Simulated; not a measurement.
## Is LaAlAg in the AlB2 type a stable metal?

The plan: relax LaAlAg in the AlB2 type, check its phonons, and, if the lattice is stable, compute its Eliashberg function and ρ(T).

Program: an electronic-structure code. Level of theory: DFT PBEsol, scalar-relativistic, plane waves, PAW; PAW set soft_1. Results are calculated unless marked as measured.

The structure was built from a prototype and need not be the compound's stable phase.

### Step 1. The structure

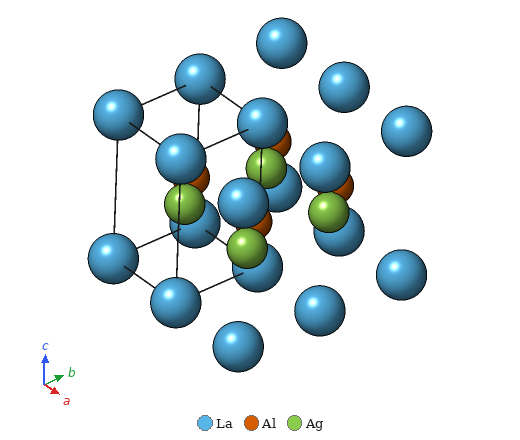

Start, viewed slightly off an axis; lanthanum blue, aluminium orange, silver green. 2×2×1 cells are drawn. Some periodic images of atoms are drawn too.

### Step 2. Relaxing cell and atoms

The structure is brought to rest under this functional.

File input.yaml:

```yaml
crystal:
  lattice:
    - [4.26771, 0.0, 0.0]
    - [-2.13386, 3.69595, 0.0]
    - [0.0, 0.0, 4.4811]
  atoms:
    - { symbol: La, position: [0.0, 0.0, 0.0] }
    - { symbol: Al, position: [0.33333333, 0.66666667, 0.5] }
    - { symbol: Ag, position: [0.66666667, 0.33333333, 0.5] }
kpoints:
  mp_grid: { grid: [9, 9, 8] }
hamiltonian:
  xc: pbesol
  pseudopotentials: { kind: paw, paw: { folder: soft_1 }, xc_functional: pbe }
scf:
  occupations: { method: gaussian, width: 0.1 }
output:
  forces: true
  stress: true
  eigenvalues: true
relax:
  adjacent_minimum: "off"
  f_tol: 0.005
  max_steps: 80
  cell: { stress_tol: 0.05 }
```

On the command line:

```bash
$ dft run input.yaml --threads 4 --pin off --max-ram 12288MiB --backend cpu --events-out ev --progress --plain --runs-dir out
```

Numbers of over 12 decimals in the logs are rounded to 6 here.

Output:

```text
Engine: dft, aarch64-unknown-linux-gnu
Pseudopotentials: kind: paw
Pseudopotential: La, paw, valence charge 11, recommended cutoff 420 eV (normal), soft_1/La.paw
Pseudopotential: Al, paw, valence charge 3, recommended cutoff 420 eV (normal), soft_1/Al.paw
Pseudopotential: Ag, paw, valence charge 19, recommended cutoff 420 eV (normal), soft_1/Ag.paw
Functional definition: PBEsol
  exchange = pbesol_x
  correlation = pbesol_c
Crystal: 3 atoms, lattice volume = 70.681 Å³
Basis set: ecut = 420 eV, 1413 PW (Γ), exchange–correlation on 60×60×60 points (8 copies of the dense FFT grid, shifted against one another)
Bands: 21, of which v1, the nominal top of the filled ones, is band 17 counted from 1 (16 counted from 0)
Symmetry: 12 space group operations
Space group: P-6m2 (ITA 187), of the structure as read, at distance tolerance 4.1e-5 Å
k-points: 60 of 648 (time reversal used)
Non-local potential: La, projectors of the file, l = 0: 3, l = 1: 2, l = 2: 2, l = 3: 3
Non-local potential: Al, projectors of the file, l = 0: 2, l = 1: 2, l = 2: 1
Non-local potential: Ag, projectors of the file, l = 0: 3, l = 1: 2, l = 2: 2, l = 3: 1
PAW form: soft (Blöchl's): semilocal exchange-correlation on the pseudo side does not see the compensation charge
PAW frozen core: La, regenerated for the run's functional, and the local potential with it (the file was generated under x = pbe(κ = 0.804, μ = 0.219515), c = pbe(β = 0.066725))
PAW frozen core: Al, regenerated for the run's functional, and the local potential with it (the file was generated under x = pbe(κ = 0.804, μ = 0.219515), c = pbe(β = 0.066725))
PAW frozen core: Ag, regenerated for the run's functional, and the local potential with it (the file was generated under x = pbe(κ = 0.804, μ = 0.219515), c = pbe(β = 0.066725))
PAW one-centre angular grid: La, 590 points (default); XC on 64 Gauss nodes
PAW one-centre angular grid: Al, 110 points (default); XC on 64 Gauss nodes
PAW one-centre angular grid: Ag, 590 points (default); XC on 64 Gauss nodes
Initial density: superposition of atomic densities (chi_scale 0.1, normalization cell, long waves kept (reshape's long-wave potential 0.00 eV rms))
Initial wavefunctions: pseudopotential atomic-orbital guess
Functional: x = pbesol(κ = 0.804, μ = 0.123457), c = pbesol(β = 0.046)
SCF iter   1: F=—  HF=-14214.931449 eV  |F-HF|=—  |Δ(HF+E_count)|=         —  Δρ=2.07e-1  dr2=4.83e1  ethr=3.10e-3  ⟨swp⟩=4.6  Hψ=5029  notcnv=0
preconditioner: auto → Kerker (q_TF=auto, 2.403 Å⁻¹)  [metal: Δε(μ)=0.005 eV  Ē_g=6.898 eV  σ=0.100 eV  W_gap=0.03  n_scr=20 (ndim 8)  ℏωp=21.2 eV  f_vac=0.000  D(μ)=5.35/eV (n_scr^D=70)]
SCF iter   2: F=—  HF=-14210.237848 eV  |F-HF|=—  |Δ(HF+E_count)|=    4.69e0  Δρ=6.32e-2  dr2=5.84e0  ethr=3.10e-3  ⟨swp⟩=3.0  Hψ=3289  notcnv=0  defer=4
SCF iter   3: F=—  HF=-14209.362645 eV  |F-HF|=—  |Δ(HF+E_count)|=   8.75e-1  Δρ=2.60e-2  dr2=1.16e0  ethr=3.10e-3  ⟨swp⟩=2.9  Hψ=2653  notcnv=0  defer=10
SCF iter   4: F=—  HF=-14209.079536 eV  |F-HF|=—  |Δ(HF+E_count)|=   2.83e-1  Δρ=3.58e-3  dr2=1.26e-2  ethr=3.10e-3  ⟨swp⟩=3.4  Hψ=2628  notcnv=0  defer=10
SCF iter   5: F=—  HF=-14209.075417 eV  |F-HF|=—  |Δ(HF+E_count)|=   4.12e-3  Δρ=8.98e-4  dr2=6.49e-4  ethr=3.81e-5  ⟨swp⟩=3.0  Hψ=2809  notcnv=0  defer=10
SCF iter   6: F=—  HF=-14209.075324 eV  |F-HF|=—  |Δ(HF+E_count)|=   9.27e-5  Δρ=2.89e-4  dr2=5.94e-5  ethr=1.97e-6  ⟨swp⟩=2.1  Hψ=2161  notcnv=0  defer=10
SCF iter   7: F=—  HF=-14209.075298 eV  |F-HF|=—  |Δ(HF+E_count)|=   2.63e-5  Δρ=9.07e-5  dr2=1.30e-5  ethr=1.80e-7  ⟨swp⟩=2.4  Hψ=1964  notcnv=0  defer=10
SCF iter   8: F=—  HF=-14209.075295 eV  |F-HF|=—  |Δ(HF+E_count)|=   2.86e-6  Δρ=3.40e-5  dr2=1.30e-6  ethr=3.95e-8  ⟨swp⟩=2.0  Hψ=1683  notcnv=0  defer=10
SCF iter   9: F=—  HF=-14209.075295 eV  |F-HF|=—  |Δ(HF+E_count)|=   2.74e-7  Δρ=8.91e-6  dr2=1.16e-7  ethr=3.95e-9  ⟨swp⟩=2.1  Hψ=1974  notcnv=0  defer=10
SCF iter  10: F=-14209.075295 eV  HF=-14209.075295 eV  |F-HF|=2.15e-10  |Δ(HF+E_count)|=   2.78e-8  Δρ=7.96e-7  dr2=6.81e-10  ethr=3.03e-10  ⟨swp⟩=7.1  Hψ=6302  notcnv=0
SCF 1 converged in 10 iterations: F = -14209.075295 eV  dr2 = 6.81e-10
  greatest PAW one-centre occupation: 1.002 electrons in one spin orbital (limit 2), on the Ag atom at site 2 (counted from 0), in its partial waves of l = 0
relax step   1: F+E_penalty+E_count = -14209.07529451 eV  Δ(F+E_penalty+E_count) = +0.000e0 eV  max|allowed force component| = 6.168e-17 eV/Å  Δτ_max = 0.0000 Å  P = +4.757 GPa  Ω = 70.681 Å³  (10 SCF iters, dr2 threshold 1.00e-7 eV, accepted)
Crystal: 3 atoms, lattice volume = 75.086 Å³
Basis set: ecut = 420 eV, 1509 PW (Γ), exchange–correlation on 60×60×60 points (8 copies of the dense FFT grid, shifted against one another)
Initial density: handed on by an earlier stage of this run
Initial wavefunctions: those handed on with the density
iter 1 solved again at ethr=3.92e-4 eV; its pass at ethr=3.10e-3 eV (dr2=1.29e-1 eV) is discarded
SCF iter   1: F=—  HF=-14209.207464 eV  |F-HF|=—  |Δ(HF+E_count)|=         —  Δρ=9.77e-3  dr2=1.32e-1  ethr=3.92e-4  ⟨swp⟩=1.0  Hψ=9181  notcnv=0
preconditioner: auto → Kerker (q_TF=auto, 2.379 Å⁻¹)  [metal: Δε(μ)=0.016 eV  Ē_g=8.731 eV  σ=0.100 eV  W_gap=0.09  n_scr=20 (ndim 8)  ℏωp=20.6 eV  f_vac=0.000  D(μ)=3.69/eV (n_scr^D=28)]
SCF iter   2: F=—  HF=-14209.178137 eV  |F-HF|=—  |Δ(HF+E_count)|=   2.93e-2  Δρ=3.55e-3  dr2=1.29e-2  ethr=3.92e-4  ⟨swp⟩=2.2  Hψ=1956  notcnv=0
SCF iter   3: F=—  HF=-14209.175054 eV  |F-HF|=—  |Δ(HF+E_count)|=   3.08e-3  Δρ=1.75e-3  dr2=3.63e-3  ethr=3.90e-5  ⟨swp⟩=1.4  Hψ=2091  notcnv=0
SCF iter   4: F=—  HF=-14209.174134 eV  |F-HF|=—  |Δ(HF+E_count)|=   9.20e-4  Δρ=3.27e-4  dr2=7.29e-5  ethr=1.10e-5  ⟨swp⟩=2.0  Hψ=1764  notcnv=0
SCF iter   5: F=—  HF=-14209.174097 eV  |F-HF|=—  |Δ(HF+E_count)|=   3.64e-5  Δρ=7.48e-5  dr2=5.45e-6  ethr=2.21e-7  ⟨swp⟩=2.2  Hψ=2198  notcnv=0
SCF iter   6: F=-14209.174097 eV  HF=-14209.174097 eV  |F-HF|=4.44e-8  |Δ(HF+E_count)|=   5.33e-7  Δρ=1.28e-5  dr2=1.69e-7  ethr=9.09e-10  ⟨swp⟩=6.8  Hψ=7631  notcnv=0
SCF 2 converged in 6 iterations: F = -14209.174097 eV  dr2 = 1.69e-7
relax step   2: F+E_penalty+E_count = -14209.17409672 eV  Δ(F+E_penalty+E_count) = -9.880e-2 eV  max|allowed force component| = 5.551e-17 eV/Å  Δτ_max = 0.0000 Å  P = -0.146 GPa  Ω = 75.086 Å³  energy of the carried Pulay correction = -8.490e-4 eV  (6 SCF iters, dr2 threshold 3.00e-7 eV, accepted)
Crystal: 3 atoms, lattice volume = 75.356 Å³
Basis set: ecut = 420 eV, 1485 PW (Γ), exchange–correlation on 60×60×60 points (8 copies of the dense FFT grid, shifted against one another)
iter 1 solved again at ethr=3.51e-5 eV; its pass at ethr=3.10e-3 eV (dr2=1.16e-2 eV) is discarded
SCF iter   1: F=—  HF=-14209.247034 eV  |F-HF|=—  |Δ(HF+E_count)|=         —  Δρ=3.36e-3  dr2=1.15e-2  ethr=3.51e-5  ⟨swp⟩=2.0  Hψ=10888  notcnv=0
preconditioner: auto → Kerker (q_TF=auto, 2.378 Å⁻¹)  [metal: Δε(μ)=0.033 eV  Ē_g=8.550 eV  σ=0.100 eV  W_gap=0.18  n_scr=20 (ndim 8)  ℏωp=20.5 eV  f_vac=0.000  D(μ)=3.30/eV (n_scr^D=26)]
SCF iter   2: F=—  HF=-14209.244866 eV  |F-HF|=—  |Δ(HF+E_count)|=   2.17e-3  Δρ=1.82e-3  dr2=3.30e-3  ethr=3.48e-5  ⟨swp⟩=2.5  Hψ=1781  notcnv=0
SCF iter   3: F=—  HF=-14209.244169 eV  |F-HF|=—  |Δ(HF+E_count)|=   6.97e-4  Δρ=6.94e-4  dr2=5.04e-4  ethr=9.99e-6  ⟨swp⟩=2.6  Hψ=2035  notcnv=0
SCF iter   4: F=—  HF=-14209.244061 eV  |F-HF|=—  |Δ(HF+E_count)|=   1.08e-4  Δρ=1.43e-4  dr2=1.84e-5  ethr=1.53e-6  ⟨swp⟩=2.0  Hψ=1780  notcnv=0
SCF iter   5: F=—  HF=-14209.244063 eV  |F-HF|=—  |Δ(HF+E_count)|=   1.68e-6  Δρ=3.43e-5  dr2=1.01e-6  ethr=5.56e-8  ⟨swp⟩=2.0  Hψ=2158  notcnv=0
SCF iter   6: F=-14209.244063 eV  HF=-14209.244063 eV  |F-HF|=4.13e-9  |Δ(HF+E_count)|=   7.77e-8  Δρ=5.87e-6  dr2=3.41e-8  ethr=9.09e-10  ⟨swp⟩=8.3  Hψ=7497  notcnv=0
SCF 3 converged in 6 iterations: F = -14209.244063 eV  dr2 = 3.41e-8
relax step   3: F+E_penalty+E_count = -14209.24406305 eV  Δ(F+E_penalty+E_count) = -6.997e-2 eV  max|allowed force component| = 5.551e-17 eV/Å  Δτ_max = 0.0000 Å  P = -1.085 GPa  Ω = 75.356 Å³  energy of the carried Pulay correction = -9.818e-4 eV  (6 SCF iters, dr2 threshold 3.00e-7 eV, accepted)
[... from here on, the SCF cycles and remarks between the steps are left out ...]
relax step   4: F+E_penalty+E_count = -14209.32284523 eV  Δ(F+E_penalty+E_count) = -7.878e-2 eV  max|allowed force component| = 3.547e-17 eV/Å  Δτ_max = 0.0000 Å  P = -0.713 GPa  Ω = 73.850 Å³  energy of the carried Pulay correction = -8.051e-4 eV  (6 SCF iters, dr2 threshold 3.00e-7 eV, accepted)
relax step   5: F+E_penalty+E_count = -14209.38007687 eV  Δ(F+E_penalty+E_count) = -5.723e-2 eV  max|allowed force component| = 9.252e-17 eV/Å  Δτ_max = 0.0000 Å  P = -0.081 GPa  Ω = 71.957 Å³  energy of the carried Pulay correction = -5.481e-4 eV  (6 SCF iters, dr2 threshold 3.00e-7 eV, accepted)
relax step   6: F+E_penalty+E_count = -14209.40130840 eV  Δ(F+E_penalty+E_count) = -2.123e-2 eV  max|allowed force component| = 6.168e-17 eV/Å  Δτ_max = 0.0000 Å  P = -0.333 GPa  Ω = 70.594 Å³  energy of the carried Pulay correction = -3.853e-4 eV  (7 SCF iters, dr2 threshold 3.00e-7 eV, accepted)
relax step   7: F+E_penalty+E_count = -14209.40168325 eV  Δ(F+E_penalty+E_count) = -3.748e-4 eV  max|allowed force component| = 6.168e-17 eV/Å  Δτ_max = 0.0000 Å  P = +0.282 GPa  Ω = 69.775 Å³  energy of the carried Pulay correction = -2.379e-4 eV  (6 SCF iters, dr2 threshold 2.80e-7 eV, accepted)
relax step   8: F+E_penalty+E_count = -14209.40188879 eV  Δ(F+E_penalty+E_count) = -2.055e-4 eV  max|allowed force component| = 1.033e-16 eV/Å  Δτ_max = 0.0000 Å  P = -0.005 GPa  Ω = 70.113 Å³  energy of the carried Pulay correction = -3.007e-4 eV  (5 SCF iters, dr2 threshold 2.35e-7 eV, accepted)
relax step   9: F+E_penalty+E_count = -14209.40670818 eV  Δ(F+E_penalty+E_count) = -4.819e-3 eV  max|allowed force component| = 9.098e-17 eV/Å  Δτ_max = 0.0000 Å  P = +0.098 GPa  Ω = 70.113 Å³  stress off target by 1.54e-1 GPa  SCF on the basis re-selected at this cell (its energy is not comparable with the rows above)  (6 SCF iters)
relax step  10: F+E_penalty+E_count = -14209.40684231 eV  Δ(F+E_penalty+E_count) = -1.341e-4 eV  max|allowed force component| = 5.551e-17 eV/Å  Δτ_max = 0.0000 Å  P = +0.010 GPa  Ω = 70.099 Å³  energy of the carried Pulay correction = -4.290e-6 eV  (5 SCF iters, dr2 threshold 5.93e-8 eV, accepted)
iter 1 solved again at ethr=8.79e-8 eV; its pass at ethr=3.10e-3 eV (dr2=2.90e-5 eV) is discarded
SCF iter   1: F=—  HF=-14209.406853 eV  |F-HF|=—  |Δ(HF+E_count)|=         —  Δρ=4.40e-6  dr2=8.31e-9  ethr=8.79e-8  ⟨swp⟩=3.3  Hψ=9174  notcnv=0
eigensolver tolerance schedule: the retry pair's looser diagonalisation over-reported the residual by 3489.68 of it (diagonalisation noise at 0.11 of the residual, at the tolerance the schedule requests for it); recorded, not acted on — ethr = c·dr2/N_el stays at c = 1.0e-1
preconditioner: auto → Kerker (q_TF=auto, 2.406 Å⁻¹)  [metal: Δε(μ)=0.066 eV  Ē_g=8.694 eV  σ=0.100 eV  W_gap=0.34  n_scr=20 (ndim 8)  ℏωp=21.3 eV  f_vac=0.000  D(μ)=3.31/eV (n_scr^D=26)]
SCF iter   2: F=—  HF=-14209.406852 eV  |F-HF|=—  |Δ(HF+E_count)|=   1.02e-6  Δρ=2.64e-6  dr2=4.58e-9  ethr=2.52e-11  ⟨swp⟩=3.0  Hψ=2884  notcnv=0
SCF iter   3: F=—  HF=-14209.406852 eV  |F-HF|=—  |Δ(HF+E_count)|=  7.09e-10  Δρ=4.84e-7  dr2=1.72e-10  ethr=1.39e-11  ⟨swp⟩=2.1  Hψ=1562  notcnv=0
SCF iter   4: F=-14209.406852 eV  HF=-14209.406852 eV  |F-HF|=0.00e0  |Δ(HF+E_count)|=  7.28e-12  Δρ=2.25e-7  dr2=2.06e-11  ethr=1.00e-12  ⟨swp⟩=6.7  Hψ=6809  notcnv=0
SCF 11 converged in 4 iterations: F = -14209.406852 eV  dr2 = 2.06e-11
relax step  11: F+E_penalty+E_count = -14209.40685181 eV  Δ(F+E_penalty+E_count) = -9.499e-6 eV  max|allowed force component| = 5.705e-17 eV/Å  Δτ_max = 0.0000 Å  P = +0.010 GPa  Ω = 70.099 Å³  stress off target by 1.96e-2 GPa  SCF on the basis re-selected at this cell (its energy is not comparable with the rows above)  (4 SCF iters)
basis re-selected at this cell: Δ(F+E_penalty+E_count) = -9.499e-6 eV, ΔP = -0.000 GPa vs the last step (what re-selecting the basis moved, of the pressure what is left beyond the Pulay correction that the steps carried, after the strain that the cell walked since its last selection, with what the two solves' SCF thresholds leave and, on support functions, any second-order correction that the steps lacked; it is no m [...]
SCF converged after 4 iterations
Free energy (F): -14209.406852 eV
Harris-Foulkes:  -14209.406852 eV  (|F-HF|=0.00e0)
Internal energy: -14209.390325 eV  (E = F + TS)
E sigma→0 (E₀):  -14209.398588 eV
Entropy (-TS):   -0.016527 eV (-5.509 meV/atom)
Fermi energy:    11.587766 eV
--- Per-component energies (eV) ---
  E_band       = -367.548890
  E_kinetic    = 674.957092
  E_local      = -3553.125927  (includes V_loc(G=0)·N_el)
  E_nonlocal   = 132.707032
  E_hartree    = 1664.658627
  E_xc         = -337.518543
  E_vxc        = -375.185982  (∫ρ·V_xc dr)
  E_paw        = -9672.242790  (= ΣΔE_a)
  E_vpaw       = -576.218615  (= ΣTr[D̂ρ^β])
  E_aug_tail   = 0.000361  (compensation charges beyond the density's cutoff)
  E_ewald      = -3119.337092
  E_core_change = 0.510915  (= ΣΔE_core)
  E_smearing   = -0.016527  (= −TS)
  E_closure    = -0.000000  (closes the sum)
  Σ components = -14209.406852   (vs F -14209.406852, Δ=0.00e0)
--- Forces (eV/Å), atoms counted from 1 ---
  atom   1  La     0.00000000     0.00000000    -0.00000000
  atom   2  Al    -0.00000000    -0.00000000     0.00000000
  atom   3  Ag     0.00000000     0.00000000    -0.00000000
  max |Σ_I F_I| component: 3.24e-17 eV/Å
--- Stress (GPa, compression-positive) ---
        0.019559       0.000000       0.000000
        0.000000       0.019559       0.000000
        0.000000       0.000000      -0.008393
  P = ⅓ Tr σ = 0.0102 GPa (0.102 kbar)
--- Band table (eV; the first three rows and the last of 60) ---
  k-point 0: bands = [... 13 lower, 6.8614, 10.7290, 10.7290, 11.2806, 12.7720, 13.4683, 13.4683, 13.5670]
  k-point 1: bands = [... 13 lower, 6.8297, 10.9153, 10.9153, 11.5287, 12.8401, 13.2854, 13.3447, 13.3447]
  k-point 2: bands = [... 13 lower, 6.8017, 11.2496, 11.4314, 11.4314, 12.8758, 12.8851, 12.8851, 13.2329]
  k-point 59: bands = [... 13 lower, 7.7437, 8.7028, 10.5601, 11.7135, 12.0329, 13.3961, 13.6040, 13.6330]
--- Relaxed structure (9 steps of the walk, 9 accepted, 2 SCFs on fresh bases) ---
  F+E_penalty+E_count = -14209.40685181 eV   max|allowed force component| = 5.705e-17 eV/Å   (the final SCF, on the basis selected at the relaxed cell)
  cell:  # Å, volume = 70.0991 Å³
    - [4.726278, 3.196932438909797e-6, -6.625720063074816e-18]
    - [-2.363142, 4.093075, 3.3128639128436745e-18]
    - [-6.957008606490866e-18, 0, 3.623627]
  atoms:
    - { symbol: La, position: [0, 0, 0] }
    - { symbol: Al, position: [0.333333, 0.666667, 0.5] }
    - { symbol: Ag, position: [0.666667, 0.333333, 0.5] }
```

Wall time 35 s (4 threads of Arm Neoverse V1, shared host); peak memory 0.5 GiB; 2.2 min of CPU time.

The steps of the relaxation:

| step | energy less that of the first step (eV) | largest force component (eV/Å) | pressure (GPa) | volume (Å³) |
| --- | --- | --- | --- | --- |
| 1 | 0.0000 | 0.0000 | 4.76 | 70.68 |
| 2 | -0.0988 | 0.0000 | -0.15 | 75.09 |
| 3 | -0.1688 | 0.0000 | -1.09 | 75.36 |
| 4 | -0.2476 | 0.0000 | -0.71 | 73.85 |
| 5 | -0.3048 | 0.0000 | -0.08 | 71.96 |
| 6 | -0.3260 | 0.0000 | -0.33 | 70.59 |
| 7 | -0.3264 | 0.0000 | 0.28 | 69.77 |
| 8 | -0.3266 | 0.0000 | -0.01 | 70.11 |
| 9* | -0.3314 | 0.0000 | 0.10 | 70.11 |
| 10 | -0.3315 | 0.0000 | 0.01 | 70.10 |
| 11* | -0.3316 | 0.0000 | 0.01 | 70.10 |

Relaxation steps marked * repeat the geometry before them on a plane-wave basis chosen anew for their cell, so energy and pressure can jump there.

The run keeps the 12 symmetry operations that it works with, so distortions that break them were not tested.

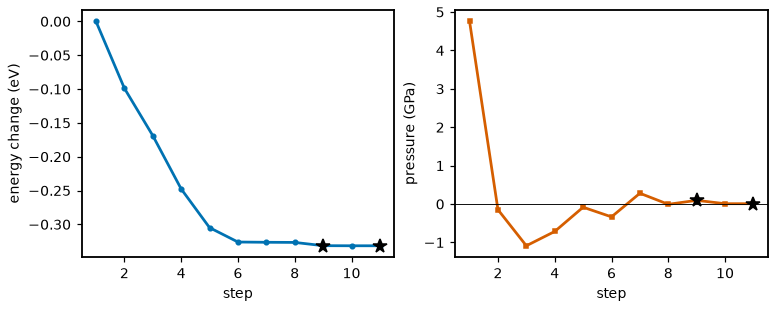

Energy and pressure along the relaxation. Stars mark steps on a basis chosen anew.

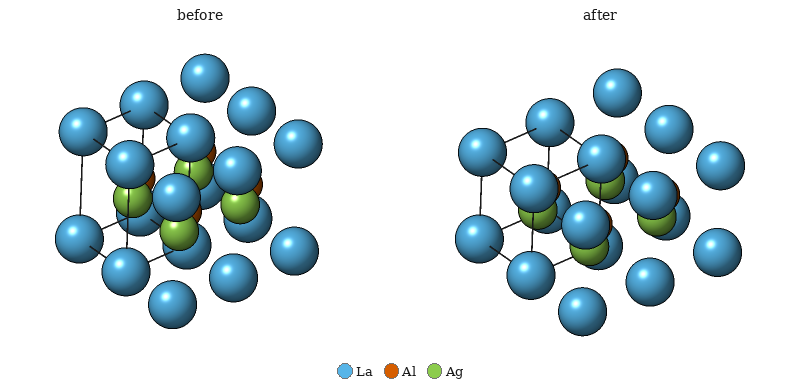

The structure before and after the relaxation, drawn at the same scale.

| cell as run | before | after | change |
| --- | --- | --- | --- |
| a (Å) | 4.268 | 4.726 | +10.7 % |
| b (Å) | 4.268 | 4.726 | +10.7 % |
| c (Å) | 4.481 | 3.624 | -19.1 % |
| volume (Å³/atom) | 23.56 | 23.37 | -0.8 % |

Final coordinates:

```cif
data_structure
_symmetry_space_group_name_H-M 'P 1'
_symmetry_Int_Tables_number 1
_cell_length_a 4.7263
_cell_length_b 4.7263
_cell_length_c 3.6236
_cell_angle_alpha 90.000
_cell_angle_beta 90.000
_cell_angle_gamma 120.000
_cell_volume 70.10
loop_
_atom_site_label
_atom_site_type_symbol
_atom_site_fract_x
_atom_site_fract_y
_atom_site_fract_z
_atom_site_occupancy
La1 La 0.00000 0.00000 0.00000 1
Al2 Al 0.33333 0.66667 0.50000 1
Ag3 Ag 0.66667 0.33333 0.50000 1
```

Numbers from this step:

```yaml
pressure: 0.01024 GPa
volume_per_atom: 23.37 Å³/atom
metallic_on_mesh: yes
gap_on_the_k_mesh: 0 eV
```

The largest force is now zero by symmetry and the largest stress component 0.020 GPa.

(Continued in part 2 of 3.)

[Logs are printed without paths, hosts, clocks, repeated set-up lines and the standing remarks that a program may print on its own settings, such as how far it seeks lower states.]

[Hosts, paths, dates, database ids (printed as entryN), source tags and the programs' standing remarks are cut or masked in the printed files.]
